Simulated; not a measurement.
# Al₂Cl₂H₆N₂: what the fields show

Input

```
crystal:
  periodic: [false, false, false]
  atoms:
    - {symbol: Cl, position_ang: [-1.769441, -1.764962, 1.606826]}
    - {symbol: Al, position_ang: [-0.013856, -1.307346, 0.510368]}
    - {symbol: N, position_ang: [0.657545, 0.416994, 1.103360]}
    - {symbol: Al, position_ang: [0.232309, 1.246601, -0.601521]}
    - {symbol: Cl, position_ang: [-1.345802, 2.631026, -0.307168]}
    - {symbol: N, position_ang: [-0.527221, -0.453259, -1.157800]}
    - {symbol: H, position_ang: [1.132775, -2.376287, 0.320833]}
    - {symbol: H, position_ang: [0.134313, 0.806327, 1.881842]}
    - {symbol: H, position_ang: [1.636773, 0.436973, 1.366027]}
    - {symbol: H, position_ang: [1.519795, 1.638949, -1.427209]}
    - {symbol: H, position_ang: [-1.532283, -0.417876, -1.299121]}
    - {symbol: H, position_ang: [-0.124916, -0.857151, -1.996437]}
basis:
  gaussian: {orbitals: def2-TZVPP}
hamiltonian: {xc: pbe0, dispersion: d4}
output: {orbitals: {seedname: orbitals}}
```

Command:

```sh
dft run in.yaml --threads 2 --pin off --events-out ev --progress --plain --max-ram 32768MiB --backend cuda --devices 0, --max-vram 18GiB
```

Geometry: PBE0-D4/def2-TZVP.

The calculation used RKS PBE0-D4/def2-TZVPP.

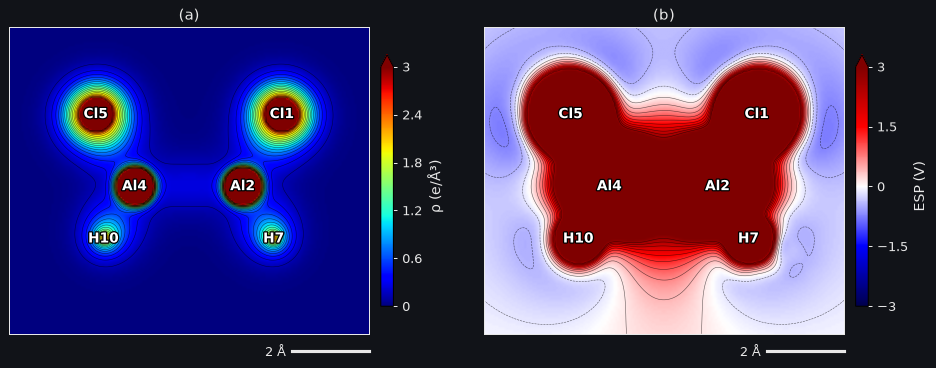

Figure 1. (a) electron density; (b) electrostatic potential on the plane of atoms Cl5, Al4 and H10.

Q: What do the fields say about this system?

A: Atoms in the plane: Cl, Al and H. Al–Cl (2.12 Å): ρ at the midpoint is about 0.71 e/Å³. Al–H (1.58 Å): ρ is about 0.57 e/Å³ halfway. In this plane, outside the dense part of the molecule, the potential is most negative (−0.8 V) near Cl1 and Cl5.

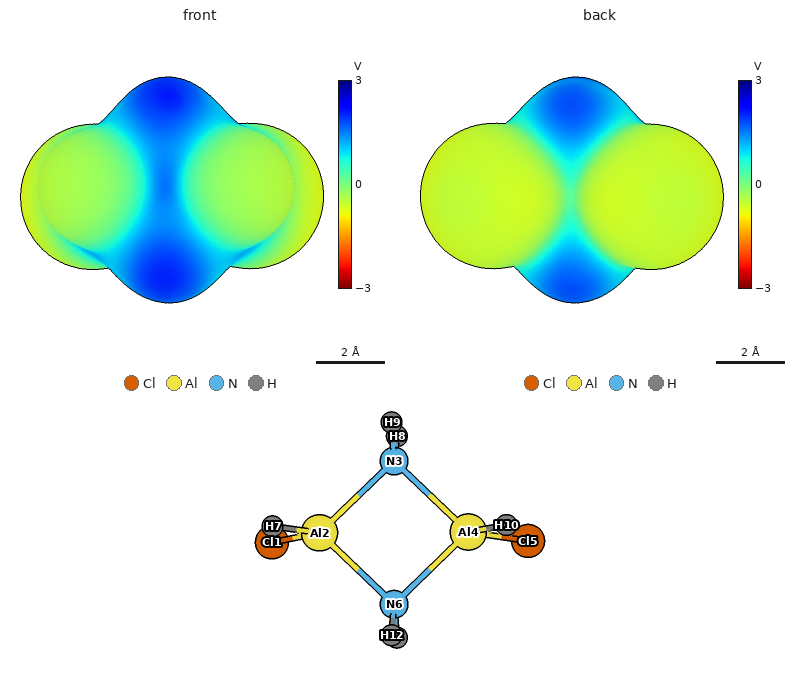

Figure 2. The molecular electrostatic potential painted on the density surface at 0.001 e/bohr³, seen from the front and from behind; red is negative and blue positive. The bare structure is drawn below in the same view.

Q: Where is the surface potential most negative and most positive?

A: The most negative region (about −0.7 V, or −16 kcal/mol for a unit charge) lies over Cl1 and Cl5, the most positive (about +2.0 V, or +46 kcal/mol for a unit charge) over H9 and H12.

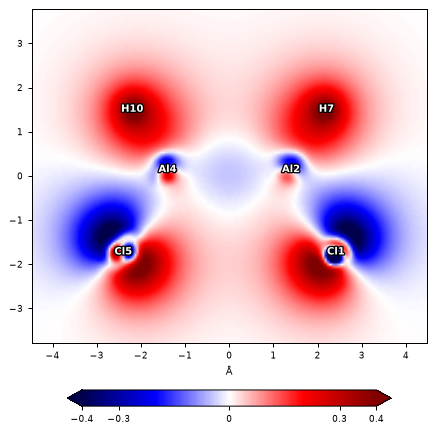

Figure 3. The HOMO−1 on the plane of atoms Cl1, Al2 and H7 (values in Å⁻³ᐟ²; the overall sign is arbitrary).

Q: Where does this orbital lie, and at what energy?

A: By Hirshfeld shares it lies mainly on Cl1 (about 30 %), Cl5 (about 30 %), H7 (about 10 %), H10 (about 10 %), Al4 (about 10 %) and Al2 (about 10 %). Its energy is −8.75 eV.
